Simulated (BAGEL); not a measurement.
**C3H4BO+ (SMILES BOc1c[cH+]1): HF/STO-3G (density fitting with qzvpp-jkfit)**

Aim: the vertical ionisation energy of C3H4BO+ at HF/STO-3G (density fitting with qzvpp-jkfit), from 2 runs. 

The results are computed with BAGEL 1.2.2.

1 further run of the same task is left out (set aside as unsound or not needed).

### Step 1. The molecule

C3H4BO+: 9 atoms, total charge +1, spin state singlet. SMILES: `BOc1c[cH+]1`. The shape is that of a GFN2-xTB optimisation. This is one conformer, not always the lowest.

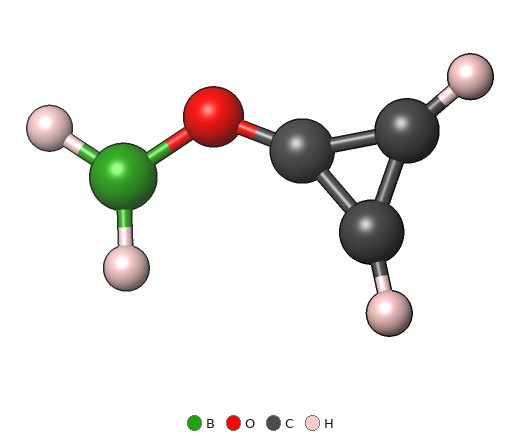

Viewed from a chosen angle; boron green, oxygen red, carbon dark grey, hydrogen pink.

### Step 2. The energy at HF/STO-3G (density fitting with qzvpp-jkfit)

job.json reads:

```json
{ "bagel": [

{
  "title": "molecule",
  "basis": "sto-3g",
  "df_basis": "qzvpp-jkfit",
  "angstrom": "true",
  "geometry": [
    { "atom": "B", "xyz": [   -0.242950,    0.881770,    1.737170 ] },
    { "atom": "O", "xyz": [   -0.107640,    1.044060,    0.353130 ] },
    { "atom": "C", "xyz": [    0.042650,    0.127440,   -0.489370 ] },
    { "atom": "C", "xyz": [    0.179230,   -1.220260,   -0.849210 ] },
    { "atom": "C", "xyz": [    0.203160,   -0.256700,   -1.820990 ] },
    { "atom": "H", "xyz": [   -0.366030,    1.878000,    2.324820 ] },
    { "atom": "H", "xyz": [   -0.227610,   -0.187800,    2.207470 ] },
    { "atom": "H", "xyz": [    0.232570,   -2.261910,   -0.603970 ] },
    { "atom": "H", "xyz": [    0.286620,   -0.004600,   -2.859040 ] }
  ]
},
{ "title": "hf", "charge": 1 },
{ "title": "print", "file": "orbitals.molden", "orbitals": "true" }

]}
```

Launch:

```bash
$ BAGEL_NUM_THREADS=1 BAGEL job.json > job.out
```

Standard output:

```text
* using 1 threads per process

  ===============================================================
  ===============================================================

  *** Geometry ***

  { "atom" : "B", "xyz" : [     -0.459109,      1.666304,      3.282776 ] },
  { "atom" : "O", "xyz" : [     -0.203410,      1.972987,      0.667319 ] },
  { "atom" : "C", "xyz" : [      0.080597,      0.240827,     -0.924775 ] },
  { "atom" : "C", "xyz" : [      0.338696,     -2.305957,     -1.604774 ] },
  { "atom" : "C", "xyz" : [      0.383917,     -0.485093,     -3.441172 ] },
  { "atom" : "H", "xyz" : [     -0.691696,      3.548906,      4.393273 ] },
  { "atom" : "H", "xyz" : [     -0.430121,     -0.354891,      4.171514 ] },
  { "atom" : "H", "xyz" : [      0.439494,     -4.274390,     -1.141338 ] },
  { "atom" : "H", "xyz" : [      0.541633,     -0.008693,     -5.402803 ] },

  Number of auxiliary basis functions:      449

  Since a DF basis is specified, we compute 2- and 3-index integrals:
    o Being stored without compression. Storage requirement is 0.003 GB

  Number of basis functions:       29
  Number of electrons      :       35

    * METHOD: MOLECULE                             0.23

  *** RHF ***

  === Nuclear Repulsion ===
   141.5049730475

      * DIIS with orbital gradients will be used.

  === RHF iteration (sto-3g) ===
      0       -212.39831041          0.01589653           0.02
      1       -212.47498155          0.00468113           0.02
      2       -212.48052614          0.00135080           0.02
      3       -212.48111472          0.00017448           0.02
      4       -212.48112919          0.00006473           0.02
      5       -212.48113035          0.00001774           0.02
      6       -212.48113051          0.00000450           0.02
      7       -212.48113052          0.00000146           0.02
      8       -212.48113052          0.00000057           0.02
      9       -212.48113052          0.00000014           0.02
     10       -212.48113052          0.00000005           0.02
     11       -212.48113052          0.00000002           0.02
     12       -212.48113052          0.00000001           0.02
    * SCF iteration converged.

    * Permanent dipole moment:
           (   -0.146134,     0.955008,     0.771269) a.u.

    * METHOD: HF                                   0.36

    * METHOD: PRINT                                0.01

  ===============================================================
```

Run time: 0.76 s. Hardware: 1 thread of Arm Neoverse N1, shared host; peak memory 0.084 GiB.

### Step 3. Doublet [C3H4BO]2+

calc.json reads:

```json
{ "bagel" : [

{
  "title" : "molecule",
  "basis" : "sto-3g",
  "df_basis" : "qzvpp-jkfit",
  "angstrom" : true,
  "geometry" : [
    { "atom" : "B", "xyz" : [   -0.242950,    0.881770,    1.737170 ] },
    { "atom" : "O", "xyz" : [   -0.107640,    1.044060,    0.353130 ] },
    { "atom" : "C", "xyz" : [    0.042650,    0.127440,   -0.489370 ] },
    { "atom" : "C", "xyz" : [    0.179230,   -1.220260,   -0.849210 ] },
    { "atom" : "C", "xyz" : [    0.203160,   -0.256700,   -1.820990 ] },
    { "atom" : "H", "xyz" : [   -0.366030,    1.878000,    2.324820 ] },
    { "atom" : "H", "xyz" : [   -0.227610,   -0.187800,    2.207470 ] },
    { "atom" : "H", "xyz" : [    0.232570,   -2.261910,   -0.603970 ] },
    { "atom" : "H", "xyz" : [    0.286620,   -0.004600,   -2.859040 ] }
  ]
},
{
  "title" : "uhf",
  "charge" : 2,
  "nopen" : 1
},
{
  "title" : "print",
  "file" : "orbitals.molden",
  "orbitals" : true
}

]}
```

Launch:

```bash
$ BAGEL_NUM_THREADS=1 BAGEL calc.json > calc.out
```

Standard output:

```text
* using 1 threads per process

  ===============================================================
  ===============================================================

  *** Geometry ***

  { "atom" : "B", "xyz" : [     -0.459109,      1.666304,      3.282776 ] },
  { "atom" : "O", "xyz" : [     -0.203410,      1.972987,      0.667319 ] },
  { "atom" : "C", "xyz" : [      0.080597,      0.240827,     -0.924775 ] },
  { "atom" : "C", "xyz" : [      0.338696,     -2.305957,     -1.604774 ] },
  { "atom" : "C", "xyz" : [      0.383917,     -0.485093,     -3.441172 ] },
  { "atom" : "H", "xyz" : [     -0.691696,      3.548906,      4.393273 ] },
  { "atom" : "H", "xyz" : [     -0.430121,     -0.354891,      4.171514 ] },
  { "atom" : "H", "xyz" : [      0.439494,     -4.274390,     -1.141338 ] },
  { "atom" : "H", "xyz" : [      0.541633,     -0.008693,     -5.402803 ] },

  Number of auxiliary basis functions:      449

  Since a DF basis is specified, we compute 2- and 3-index integrals:
    o Being stored without compression. Storage requirement is 0.003 GB

  Number of basis functions:       29
  Number of electrons      :       35

    * METHOD: MOLECULE                             0.23

  *** Open-shell HF ***

  === Nuclear Repulsion ===
   141.5049730475

      * DIIS with orbital gradients will be used.

  === UHF iteration (sto-3g) ===
      0       -211.68822744          0.04348833           0.04
      1       -211.84446283          0.01886264           0.04
      2       -211.87115456          0.00906661           0.04
      3       -211.88302408          0.00606890           0.04
      4       -211.89563546          0.00351219           0.04
      5       -211.90037205          0.00122502           0.04
      6       -211.90058018          0.00046096           0.04
      7       -211.90064140          0.00020073           0.04
      8       -211.90065133          0.00011380           0.04
      9       -211.90065635          0.00005129           0.04
     10       -211.90065735          0.00003097           0.04
     11       -211.90065786          0.00002067           0.04
     12       -211.90065809          0.00001425           0.04
     13       -211.90065821          0.00001242           0.04
     14       -211.90065833          0.00001125           0.04
     15       -211.90065851          0.00000929           0.04
     16       -211.90065877          0.00000525           0.04
     17       -211.90065884          0.00000310           0.04
     18       -211.90065886          0.00000173           0.04
     19       -211.90065886          0.00000072           0.04
     20       -211.90065886          0.00000027           0.04
     21       -211.90065886          0.00000015           0.04
     22       -211.90065887          0.00000011           0.04
     23       -211.90065887          0.00000009           0.04
     24       -211.90065887          0.00000007           0.04
     25       -211.90065887          0.00000006           0.04
     26       -211.90065887          0.00000005           0.04
     27       -211.90065887          0.00000004           0.04
     28       -211.90065887          0.00000003           0.04
     29       -211.90065887          0.00000002           0.04
     30       -211.90065887          0.00000002           0.04
     31       -211.90065887          0.00000001           0.04
     32       -211.90065887          0.00000001           0.04
    * SCF iteration converged.

    * S^2 (UHF) is 0.7651

    * Permanent dipole moment:
           (   -0.044167,     0.472794,     0.115619) a.u.

    * METHOD: UHF                                  1.33

    * METHOD: PRINT                                0.01

  ===============================================================
```

Wall time 1.7 s (1 thread of Arm Neoverse N1, shared host); peak memory 0.084 GiB.

### Step 4. Outcome

At HF/STO-3G (density fitting with qzvpp-jkfit):

| quantity | value |
| --- | --- |
| singlet C3H4BO+: total energy | -212.48113 Eh |
| singlet C3H4BO+: HOMO energy | -17.22 eV |
| singlet C3H4BO+: LUMO energy | -0.79 eV |
| singlet C3H4BO+: HOMO–LUMO gap | 16.43 eV |
| doublet [C3H4BO]2+: total energy | -211.90066 Eh |
| doublet [C3H4BO]2+: ⟨S²⟩ | 0.765 |
| vertical ionisation energy (to the doublet dication) | 15.795 eV |

In words: The vertical ionisation energy comes to 15.80 eV (364 kcal/mol). −ε(HOMO) before ionisation, 17.22 eV, is 1.42 eV above this ionisation energy. In a minimal basis such a difference can be off by several eV, whatever the method.
